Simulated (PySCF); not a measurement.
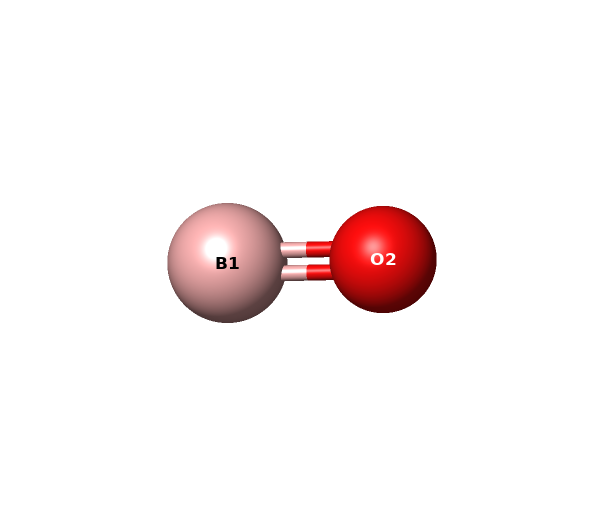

State: neutral, doublet. Computed geometry: GFN2-xTB optimisation. No frequency run is at hand to confirm it as a minimum. Properties computed with UKS B3LYP, pcH-1 on B O, non-relativistic (PySCF 2.14.0).

Give the isotropic hyperfine couplings (Fermi-contact term alone) of B1, O2.

```tsv
atom	isotope	a_iso (MHz)
B1	11B	1093.6
O2	17O	−14.7
```

The geometry is semi-empirical. Around B such bond lengths and angles can be off by a tenth of an ångström or more and by several degrees, and values that hang on the shape move with them.

Time and hardware: the PySCF run behind this (2 atoms in its input) took 1.5 s (wall time) on one thread (processor not recorded).
